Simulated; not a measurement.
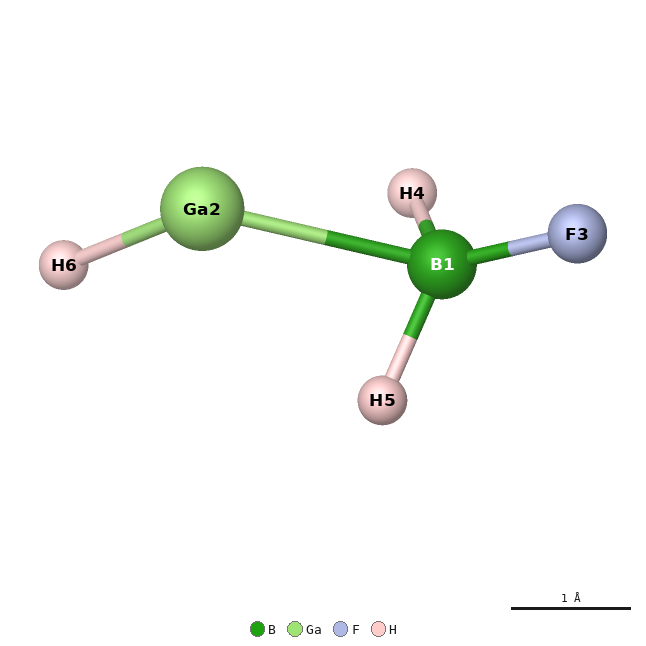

Orthographic view with a scale bar. The computed structure is the end point of a PBE-D4/def2-SVP optimisation. No frequency run is at hand to confirm it as a minimum.

Write Cartesian coordinates in Å in the frame of the picture: x to the right, y up, z towards the viewer, origin at the mean of the atomic positions.

```xyz
6
BFGaH3
B    0.80  -0.03   0.15
Ga  -1.22   0.44   0.40
F    1.95   0.23   0.80
H    0.55   0.57  -0.93
H    0.30  -1.18   0.19
H   -2.39  -0.03  -0.62
```

Run time: the calculation behind this (6 atoms in its input) took 62 s of wall time on 2 threads of Arm Neoverse V1. The host was shared, and the program was a development build.
